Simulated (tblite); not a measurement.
```xyz
27
charge 0, multiplicity 1
O     2.4004   -0.1762    1.9135
C     2.3623   -0.1793    0.7129
C     3.5800   -0.3917   -0.1693
C     4.7511    0.4543    0.3160
F     4.5331    1.7747    0.0128
O     1.2504   -0.0080    0.0297
Si   -0.1912    0.3004    0.8200
C    -1.3531    0.6029   -0.6497
C    -2.7069    1.1451   -0.1996
C    -3.4400   -0.0926    0.3140
C    -2.9021   -1.2648   -0.5267
C    -1.7580   -0.6881   -1.3707
H     3.3284   -0.1423   -1.2002
H     3.8610   -1.4447   -0.1096
H     4.8540    0.3872    1.4033
H     5.6843    0.1718   -0.1811
H    -0.5036   -0.8779    1.6244
H    -0.0327    1.4916    1.6483
H    -0.8757    1.2946   -1.3497
H    -3.2400    1.5638   -1.0565
H    -2.6254    1.9196    0.5610
H    -4.5208    0.0111    0.2243
H    -3.2044   -0.2433    1.3673
H    -2.5399   -2.0627    0.1207
H    -3.6792   -1.6854   -1.1647
H    -2.1213   -0.4448   -2.3717
H    -0.9307   -1.3890   -1.4773
```

Describe the molecule in this file.

The molecule is C₈H₁₅FO₂Si. As SMILES it reads `O=C(CCF)O[SiH2]C1CCCC1`. Independent rings (smallest set): 1 of 5 members. Among its groups: C–F bond, Si–H bond, Si–O bond. This geometry has C1 symmetry. Coordination: 1 C trigonal planar; 7 C tetrahedral; 1 O bent; 1 Si tetrahedral.

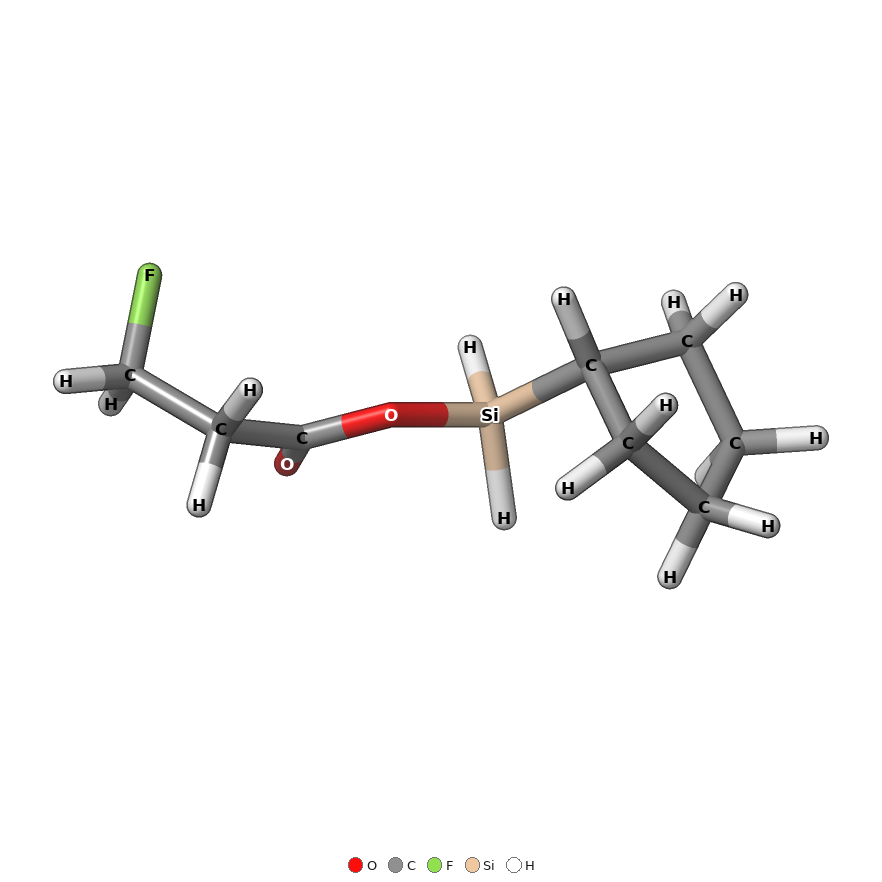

(Drawn from a calculation with tblite.)

Cost: the GFN2-xTB harmonic vibrations run behind this (27 atoms in its input) took 1.8 s of wall time on 2 threads of Intel Xeon Platinum 8488C, with a peak memory of 0.18 GiB. The host was shared with other jobs, which can slow a run.
